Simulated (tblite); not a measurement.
**Frequency calculation of C2H9BN2Si2**

- system: C2H9BN2Si2, SMILES C#CBN([SiH3])[SiH2]N
- method: GFN2-xTB harmonic vibrations, gas phase (tblite 0.8.0)

It belongs to a series of runs on one base structure; here: H on B replaced by ethynyl.

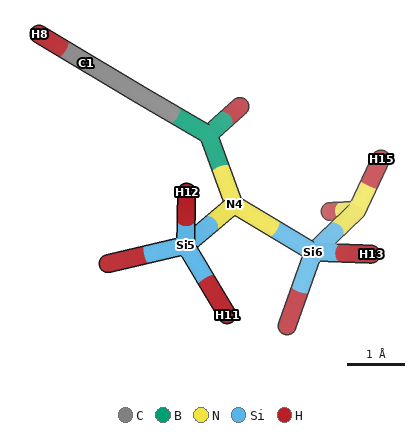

Figure 1. The input geometry (stick view, seen at a tilt; atoms are numbered from 1 in the order of the input).

Input
```
{"job": {"kind": "ir", "xc": "GFN2-xTB", "basis": "xTB"}, "charge": 0, "multiplicity": 1}
C      3.358530     0.702495     0.897075
C      2.175347     0.784334     0.686615
B      0.686442     0.908284     0.422264
N     -0.110219    -0.242985     0.250261
Si     0.635519    -1.830646     0.352449
Si    -1.841867    -0.135473    -0.068427
N     -2.519381     1.443118    -0.119737
H      4.392635     0.633182     1.081612
H      0.204933     1.980598     0.362270
H      1.163017    -2.018320     1.705433
H     -0.424492    -2.803567     0.076962
H      1.690129    -1.924878    -0.657782
H     -2.065667    -0.695910    -1.400709
H     -2.528160    -0.814976     1.029246
H     -2.203390     2.073757    -0.838846
H     -2.620973     1.949930     0.744870
```

The first line tells a small driver script what to run in tblite; the rest is the geometry in Å.

Run as:
```bash
OMP_NUM_THREADS=1 python <driver script> task.json out
```

The program's output
```
mode    cm-1     km/mol
  1      41.9      0.74
  2      70.4      0.08
  3      92.1      0.25
  4     102.7      0.27
  5     157.3      2.53
  6     172.7     23.06
  7     221.8      3.05
  8     250.4      0.71
  9     260.2      1.09
 10     297.8      1.50
 11     405.1      5.11
 12     507.9     48.79
 13     543.0    257.12
 14     562.6     25.49
 15     588.4    101.08
 16     621.7     77.41
 17     647.1     21.78
 18     667.5      1.58
 19     676.0      3.95
 20     740.3    181.09
 21     748.3    275.46
 22     749.1     89.77
 23     768.8    326.14
 24     781.9    214.77
 25     807.6    376.70
 26     826.2    137.37
 27     884.4     41.97
 28     922.6     21.29
 29     947.1    403.07
 30    1090.0    119.31
 31    1307.3    524.32
 32    1525.0     51.84
 33    2205.8     27.36
 34    2235.9    268.31
 35    2244.4    134.60
 36    2252.7    104.57
 37    2259.8    689.80
 38    2264.6    360.78
 39    2564.8    191.55
 40    3349.8      5.06
 41    3472.9      7.87
 42    3505.1      0.39
```

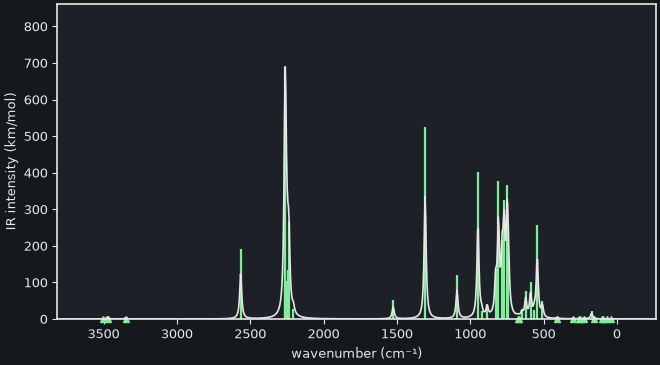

Figure 2. Harmonic infrared spectrum, unscaled: sticks (degenerate modes added up, dark ones marked on the axis) with a Lorentzian envelope of 16 cm⁻¹ full width, scaled to the tallest stick. 42 modes from 42 to 3505 cm⁻¹, none imaginary. The strongest line is at 2260 cm⁻¹ (690 km/mol).

Key numbers

| quantity | value |
| --- | --- |
| outcome | converged |
| total energy | −528.7037 eV |
| zero-point energy | 64.8180 kcal/mol |
| hardware | 1 CPU thread, shared host |
| wall time | 0.99 s |
| peak memory | 0.18 GiB |

Hardware: one thread of Arm Neoverse N1. The machine was shared with other jobs.
